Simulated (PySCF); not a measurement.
# Geometry relaxation of H₂

H₂, computed with RKS PBE0-D4/def2-TZVP, density fitting (PySCF 2.14.0).

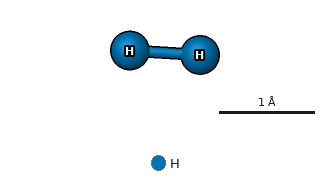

*The starting structure (ball-and-stick view, seen at a tilt).*

Bond lengths as drawn: H–H 0.75 Å.

## Input
```python
import json, numpy as np
from pyscf import gto, scf, dft, mp, cc
EV, BOHR = 27.211386245988, 0.529177210903
mol = gto.M(atom="""
H 1.736380 -0.942927 2.454711
H 1.876335 -1.291671 3.101315
""", basis="def2-tzvp", charge=0, spin=0, max_memory=8670, verbose=0)
def mean_field(mol, dm=None):
    mf = dft.RKS(mol, xc="pbe0").density_fit()
    mf.conv_tol = 1e-9; mf.grids.level = 4
    mf.kernel(dm0=dm)
    if not mf.converged: mf = mf.newton().run(mf.mo_coeff, mf.mo_occ)
    assert mf.converged
    return mf
def d4(mol):
    from pyscf.dispersion.dftd4 import DFTD4Dispersion
    real = gto.M(atom=[(mol.atom_pure_symbol(i), mol.atom_coord(i)) for i in range(2)], unit='B', charge=mol.charge, spin=None, basis='def2-svp', verbose=0)
    r = DFTD4Dispersion(real, xc="pbe0", atm=True).get_dispersion(grad=True); return r["energy"], r["gradient"]
def energy_and_gradient(mol, dm=None):
    mf = mean_field(mol, dm); e, g = d4(mol)
    return mf, (mf.e_tot + e) * EV, (mf.nuc_grad_method().kernel()[:2] + g) * EV / BOHR
out = {}
# rational-function steps on a BFGS-updated Hessian; the first Hessian (eV/A^2) comes from GFN2-xTB
H = np.load("h0.npy"); x = mol.atom_coords(unit="A").ravel(); dm = old = None; trust = 0.2; steps = []
for it in range(90):
    mol.set_geom_(x.reshape(-1, 3), unit="A"); mf, e, g = energy_and_gradient(mol, dm); g = g.ravel(); dm = mf.make_rdm1()
    print(f"relax step {it + 1}: E = {e:.6f} eV, largest force component {abs(g).max():.4f} eV/A", flush=True); steps.append([e, x.reshape(-1, 3).tolist(), (-g).reshape(-1, 3).tolist()])
    if abs(g).max() < 0.008: out['converged'] = True; break
    if old is not None:
        s, z = x - old[0], g - old[1]
        if s @ z > 1e-8: H = H + np.outer(z, z) / (s @ z) - np.outer(H @ s, H @ s) / (s @ H @ s)
        trust = max(0.03, trust / 2) if e > old[2] + 1e-4 else min(0.35, trust * 1.3)
    w, V = np.linalg.eigh(H); w = np.maximum(abs(w), 0.08); f = V.T @ g; M = np.diag(np.append(w, 0.0)); M[-1, :-1] = M[:-1, -1] = f
    dx = V @ (-f / (w - np.linalg.eigvalsh(M)[0])); big = np.linalg.norm(dx.reshape(-1, 3), axis=1).max(); dx *= min(1, trust / big)
    old = (x, g, e); x = x + dx
out.update(energy=e, forces=steps[-1][2], positions=steps[-1][1], steps=steps)
out['s2'] = mf.spin_square()[0]; out['nelec'] = mol.nelec
print(f"Total energy {out['energy']:.6f} eV, <S^2> {out['s2']:.4f}")
json.dump(out, open("out.json", "w"), default=float)
```

Launch command:
```bash
OMP_NUM_THREADS=4 python run.py
```

## The program's output
```
relax step 1: E = -31.790739 eV, largest force component 0.0569 eV/A
relax step 2: E = -31.790799 eV, largest force component 0.0074 eV/A
Total energy -31.790799 eV, <S^2> 0.0000
```

## Trajectory as extended XYZ (Å, eV, eV/Å), 2 frames, from step=1 to step=2
```
2
Properties=species:S:1:pos:R:3:forces:R:3 step=1 energy=-31.79074
H     1.7364   -0.9429    2.4547    0.0123  -0.0307   0.0569
H     1.8763   -1.2917    3.1013   -0.0123   0.0307  -0.0569
2
Properties=species:S:1:pos:R:3:forces:R:3 step=2 energy=-31.79080
H     1.7366   -0.9434    2.4556   -0.0016   0.0040  -0.0074
H     1.8761   -1.2912    3.1004    0.0016  -0.0040   0.0074
```

## Results in brief

- outcome: converged
- total energy: −31.7908 eV
- largest force (length of the vector) at the end: 0.009 eV/Å
- hardware: 4 threads of Intel Xeon @ 2.50GHz, 180 GiB of memory available, shared host
- wall time: 3.5 s (CPU time 5.4 s)
- peak memory: 0.17 GiB
